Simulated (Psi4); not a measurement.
# SO2F2 (sulfuryl fluoride) at DSD-PBEP86/6-311+G(d,p) (density fitting for correlation)

Aim: the vertical singlet–triplet gap of SO2F2 (sulfuryl fluoride) at DSD-PBEP86/6-311+G** (density fitting for correlation), from 2 runs. 

The results are computed with Psi4 1.11.

2 further runs of the same task are left out: 2 set aside as unsound or not needed.

## Step 1: Starting point

SO2F2 has 5 atoms, charge 0, and is taken as a singlet. SMILES: `O=S(=O)(F)F`. Geometry: relaxed at PBE0-D4/def2-TZVP.

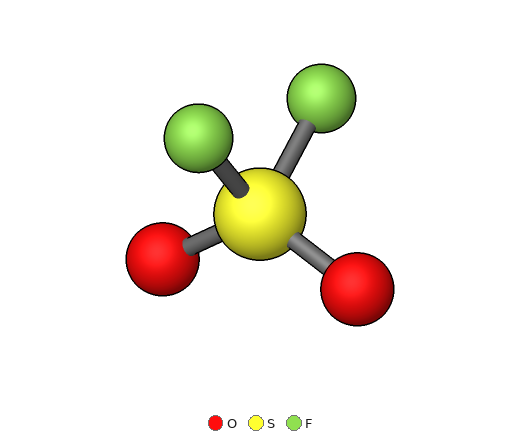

Viewed from a chosen angle; oxygen red, sulfur yellow, fluorine green.

## Step 2: The energy at DSD-PBEP86/6-311+G(d,p) (density fitting for correlation)

The input, job.py:

```python
import psi4

psi4.set_memory('1600 MB')
psi4.set_num_threads(1)
psi4.set_output_file('run.log', False)

molecule = psi4.geometry("""
O     -0.388200    -0.151100     1.421700
S      0.070900    -0.096900     0.095900
O      1.129600    -0.862200    -0.418700
F     -1.140900    -0.267600    -0.837400
F      0.328600     1.377800    -0.261400
units angstrom
symmetry c1
no_reorient
no_com
""")

psi4.set_options({
    'basis': '6-311+G**',
    'puream': True,
    'e_convergence': 1e-09,
    'd_convergence': 1e-08,
    'scf_type': 'pk',
    'dft_radial_points': 99,
    'dft_spherical_points': 590,
    'num_frozen_docc': 9,
})

result, w = psi4.energy("DSD-PBEP86", return_wfn=True)
print('E =', round(result, 9))
```

Started as:

```sh
$ python job.py
```

run.log:

```text
[...]
  Running in c1 symmetry.
[...]
  Nuclear repulsion =  291.836081150759412
[...]
  Multiplicity = 1
[...]
  Nalpha       = 25
  Nbeta        = 25
[...]
    Number of basis functions: 118
[...]
   @RKS iter   1:  -746.74180661326466    6.68500e-01   7.17420e-03 ADIIS/DIIS
[...]
   @RKS iter  11:  -746.98855339515603   -1.06866e-11   9.57379e-09 DIIS
[...]
    Orbital Energies [Eh]
    ---------------------
    Doubly Occupied:
       1A    -91.249044     2A    -25.851900     3A    -25.851877
       4A    -20.140606     5A    -20.140578     6A     -8.952334
       7A     -6.731863     8A     -6.731000     9A     -6.729026
      10A     -1.662251    11A     -1.586880    12A     -1.425834
      13A     -1.350001    14A     -0.924383    15A     -0.825735
      16A     -0.762059    17A     -0.754969    18A     -0.701735
      19A     -0.694864    20A     -0.666227    21A     -0.631040
      22A     -0.576009    23A     -0.564516    24A     -0.518440
      25A     -0.502559
[...]
  @RKS Final Energy:  -746.98855339515603
   => Energetics <=
    Nuclear Repulsion Energy =            291.8360811507594121
    One-Electron Energy =               -1611.6652237427774708
    Two-Electron Energy =                 591.0068474689388722
    DFT Exchange-Correlation Energy =     -18.1662582720767389
    Empirical Dispersion Energy =           0.0000000000000000
    VV10 Nonlocal Energy =                  0.0000000000000000
    Total Energy =                       -746.9885533951560319
[...]
 Multipole Moments:
 ------------------------------------------------------------------------------------
     Multipole            Electronic (a.u.)      Nuclear  (a.u.)        Total (a.u.)
 ------------------------------------------------------------------------------------
 L = 1.  Multiply by 2.5417464519 to convert [e a0] to [Debye]
 Dipole X            :          0.2760197           -0.4631719           -0.1871522
 Dipole Y            :         -0.3773349            0.6330583            0.2557233
 Dipole Z            :          0.3717586           -0.6251214           -0.2533628
 Magnitude           :                                                    0.4057254
[...]
```

On the terminal:

```text
E = -747.492043205
```

Run time: 63 s. Hardware: 1 thread of Intel Xeon at 2.50GHz (Skylake/Cascade Lake), shared host; peak memory 0.69 GiB.

## Step 3: The triplet at the same level

The input, f2o2s.dat:

```
memory 1600 MB

molecule mol {
  0 3
  O
  S 1 1.404085
  O 2 1.404045 1 124.86098
  F 2 1.539041 3 108.11909 1 -128.79758
  F 2 1.539095 3 108.11494 4 -102.40338
  symmetry c1
  no_reorient
  no_com
}

set {
  basis 6-311+G**
  reference uks
  puream true
  e_convergence 1e-09
  d_convergence 1e-08
  scf_type pk
  dft_radial_points 99
  dft_spherical_points 590
  num_frozen_docc 9
  maxiter 100
}

energy('dsd-pbep86')
```

Started as:

```sh
$ psi4 -i f2o2s.dat -o f2o2s.out -n 1
```

f2o2s.out:

```text
[...]
  Running in c1 symmetry.
[...]
  Nuclear repulsion =  291.836095137060738
[...]
  Multiplicity = 3
[...]
  Nalpha       = 26
  Nbeta        = 24
[...]
    Number of basis functions: 118
[...]
   @UKS iter   1:  -746.50267640846175    9.07631e-01   5.56291e-03 DIIS/ADIIS
[...]
   @UKS iter  36:  -746.67476514710745   -5.79803e-12   8.70200e-09 DIIS
[...]
   @S^2 Observed:                2.044219152E+00
[...]
    Orbital Energies [Eh]
    ---------------------
    Alpha Occupied:
       1A    -91.228279     2A    -25.836201     3A    -25.836063
       4A    -20.223503     5A    -20.222814     6A     -8.940590
       7A     -6.714606     8A     -6.711936     9A     -6.711695
      10A     -1.667496    11A     -1.583892    12A     -1.499836
      13A     -1.449469    14A     -0.948720    15A     -0.832650
      16A     -0.813724    17A     -0.783268    18A     -0.716739
      19A     -0.700760    20A     -0.699254    21A     -0.667101
      22A     -0.660387    23A     -0.621149    24A     -0.614156
      25A     -0.584060    26A     -0.164436
    Alpha Virtual:
[...]
  @UKS Final Energy:  -746.67476514710745
   => Energetics <=
    Nuclear Repulsion Energy =            291.8360951370607381
    One-Electron Energy =               -1610.8011103399462627
    Two-Electron Energy =                 590.4459439621747379
    DFT Exchange-Correlation Energy =     -18.1556939063967064
    Empirical Dispersion Energy =           0.0000000000000000
    VV10 Nonlocal Energy =                  0.0000000000000000
    Total Energy =                       -746.6747651471074505
[...]
 Multipole Moments:
 ------------------------------------------------------------------------------------
     Multipole            Electronic (a.u.)      Nuclear  (a.u.)        Total (a.u.)
 ------------------------------------------------------------------------------------
 L = 1.  Multiply by 2.5417464519 to convert [e a0] to [Debye]
 Dipole X            :         -0.0012440            0.0000261           -0.0012178
 Dipole Y            :          1.5314298           -1.4371781            0.0942516
 Dipole Z            :          0.8033000           -0.7503155            0.0529845
 Magnitude           :                                                    0.1081305
[...]
```

It took 3.4 min on 1 thread of Intel Xeon at 2.50GHz (Skylake/Cascade Lake), shared host; peak memory 0.7 GiB.

## Step 4: Results

Level: DSD-PBEP86/6-311+G** (density fitting for correlation), 9 core orbitals frozen.

| quantity | value |
| --- | --- |
| singlet: total energy | -747.49204 Eh |
| singlet: HOMO energy (SCF part's orbitals) | -13.68 eV |
| singlet: LUMO energy (SCF part's orbitals) | 0.97 eV |
| singlet: HOMO–LUMO gap (SCF part's orbitals) | 14.65 eV |
| triplet: total energy | -747.18385 Eh |
| triplet: HOMO energy (SCF part's orbitals) (highest over α and β) | -4.47 eV |
| triplet: ⟨S²⟩ | 2.044 |
| vertical energy of the triplet above the singlet | 8.386 eV |

In words: At this shape the triplet lies 8.39 eV (193 kcal/mol) above the singlet.
